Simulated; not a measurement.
# 1T-HfS₂ bilayer: electron bands in an electric field

1T-HfS₂ bilayer; a = 3.564 Å in the plane. Calculated with the LDA functional (a plane-wave cutoff of 420 eV and 18 × 18 × 1 k-points). The field stands at right angles to the layer. Each panel has its zero at its own valence-band top.

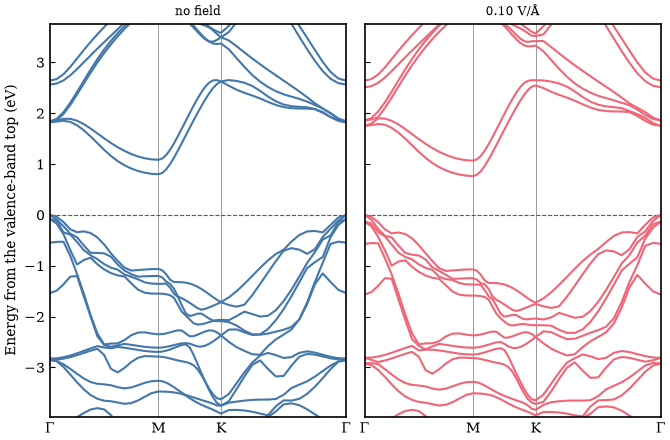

```
   field  gap on the path (eV)  smallest vertical gap (eV)  valence top  conduction bottom
no field                  0.80                        1.82            Γ                  M
0.10 V/Å                  0.76                        1.75            Γ                  M
```

The gap on this path is largest with no field, 0.80 eV, and smallest with 0.10 V/Å, 0.76 eV. Spin–orbit coupling is left out.

What the underlying runs cost (LDA, HfS2, 6 atoms, k-mesh 18×18×1, cutoff 420 eV), all on 4 threads of Arm Neoverse V2, shared host:

| run | wall time |
| --- | --- |
| SCF, bands and DOS | 32 s |
| SCF and bands | 22 s |
